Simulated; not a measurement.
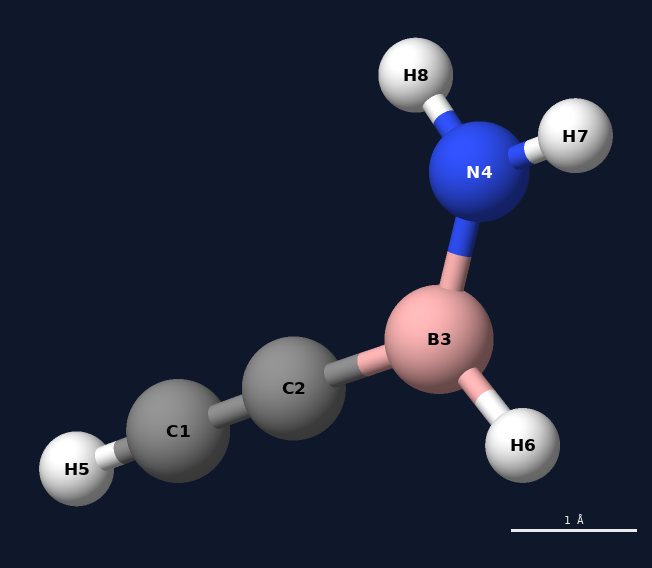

The view is orthographic, and the bar gives the scale. The geometry was computed by an optimisation with PBE-D4/def2-SVP. No frequency run is at hand to confirm it as a minimum.

Reconstruct the coordinates (Å) as seen: x to the right, y up, z towards the viewer, origin at the mean of the atomic positions.

```xyz
8
C2H4BN
C   -1.56  -1.00  -1.21
C   -0.63  -0.65  -0.48
B    0.53  -0.26   0.43
N    0.86   1.09   0.65
H   -2.38  -1.30  -1.86
H    1.20  -1.11   0.99
H    1.63   1.37   1.25
H    0.35   1.86   0.23
```

A run of the calculation behind this (8 atoms in its input) took 20 s (wall time) on 2 threads of Intel Xeon Platinum 8259CL. The host was shared, so the time is rough. The program was a development build.
